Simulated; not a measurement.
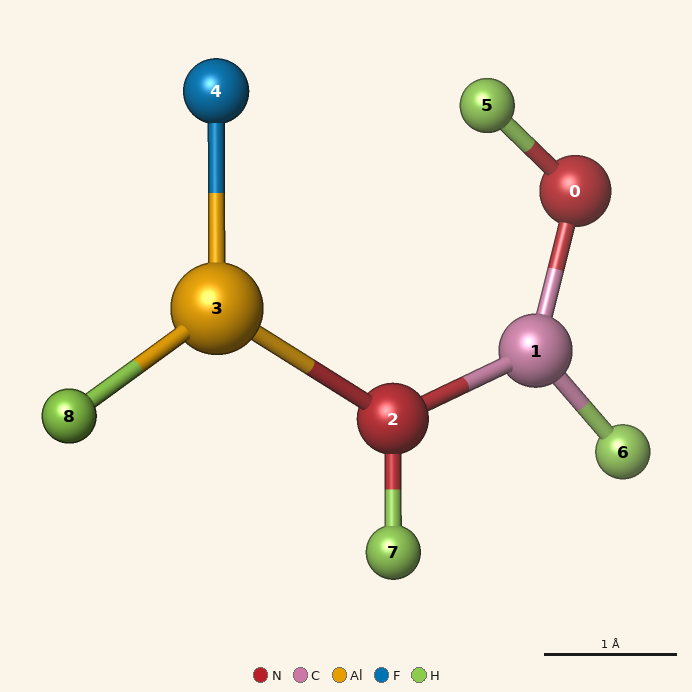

The structure as it stands in the input. Atoms are numbered from 0, in the order of the input.

Input:

```yaml
crystal:
  periodic: [false, false, false]
  atoms:
    - {symbol: N, position_ang: [0.868787, -0.641777, 1.621238]}
    - {symbol: C, position_ang: [1.191659, 0.037904, 0.605344]}
    - {symbol: N, position_ang: [0.409131, 0.398391, -0.483486]}
    - {symbol: Al, position_ang: [-1.303435, 0.040553, -0.841779]}
    - {symbol: F, position_ang: [-2.146184, -0.854877, 0.252850]}
    - {symbol: H, position_ang: [-0.105773, -0.944885, 1.595497]}
    - {symbol: H, position_ang: [2.219956, 0.405693, 0.547046]}
    - {symbol: H, position_ang: [0.926238, 0.947702, -1.156523]}
    - {symbol: H, position_ang: [-1.971781, 0.565196, -2.157287]}
basis:
  gaussian: {orbitals: def2-SVP}
hamiltonian: {xc: {name: PBE}}
correlation: {method: rpa}
md: {timestep: 0.5 fs, n_steps: 50, ensemble: nve, temperature: 300, initial_velocities: maxwell_boltzmann, seed: 105}
```

Command:

```sh
dft run in.yaml --threads 2 --pin off --events-out ev --progress --plain --max-ram 4352MiB
```

Output:

```
Error: forces are implemented only for Hartree–Fock and Kohn–Sham states of molecules, for MP2, coupled cluster and FCI on these and for active spaces without a correction or with SC-NEVPT2: ask for no forces
```

The input was rejected before any iteration.

The run behind this (9 atoms in its input) lasted 0.05 s of wall time on 2 threads of AMD EPYC 7B13. The host was shared, and the program was a development build.
